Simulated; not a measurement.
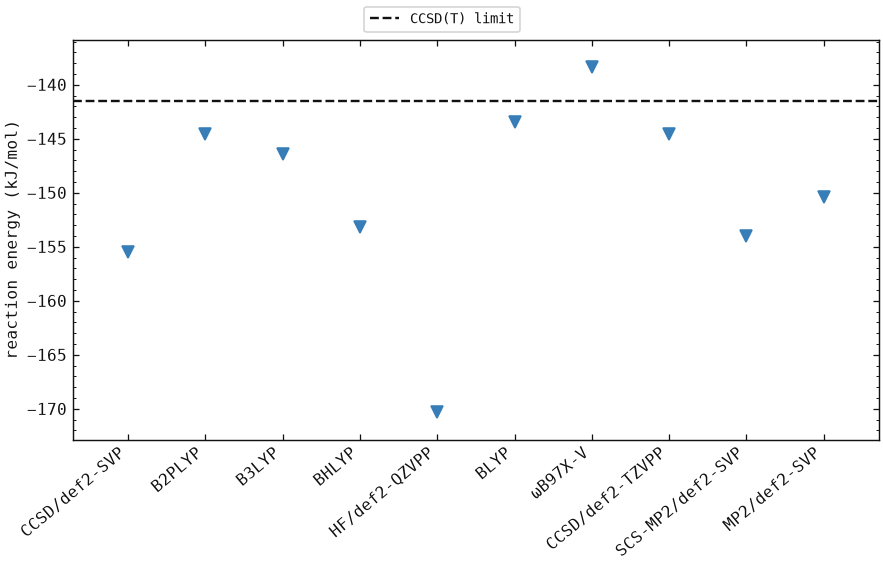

Electronic reaction energy of CH₅BO (BCO) + CH₇NSi (C[SiH2]N) → CH₈BNSi (BN[SiH2]C) + CH₄O (CO) (SMILES in brackets) at several levels (functionals in def2-TZVPP unless a basis is named), isolated molecules at PBE0-D4 triple-zeta geometries, minima by their frequencies, no zero-point or thermal terms. The line is frozen-core CCSD(T) at the basis limit (MP2 extrapolated from triple and quadruple zeta, plus CCSD(T) less MP2 in a smaller set). B2PLYP holds a correlation term that converges slowly with the basis, so part of the distance to the limit is basis error. No dispersion term is added to B2PLYP, B3LYP, BHLYP and BLYP. The distance of CCSD/def2-SVP, CCSD/def2-TZVPP, SCS-MP2/def2-SVP and MP2/def2-SVP to the limit includes basis error.

What range do the values span, the line included?

Answer. From −170.3 kJ/mol (HF/def2-QZVPP) to −138.4 kJ/mol (ωB97X-V).

Give the values.

Answer.
```tsv
level	kJ/mol	less CCSD(T) limit
CCSD/def2-SVP	−155.5	−13.9
B2PLYP	−144.5	−3.0
B3LYP	−146.4	−4.8
BHLYP	−153.1	−11.6
HF/def2-QZVPP	−170.3	−28.8
BLYP	−143.4	−1.9
ωB97X-V	−138.4	3.2
CCSD/def2-TZVPP	−144.5	−3.0
SCS-MP2/def2-SVP	−154.0	−12.5
MP2/def2-SVP	−150.4	−8.8
CCSD(T) limit	−141.5	0.0
```

Caveats: one conformer of each flexible molecule.
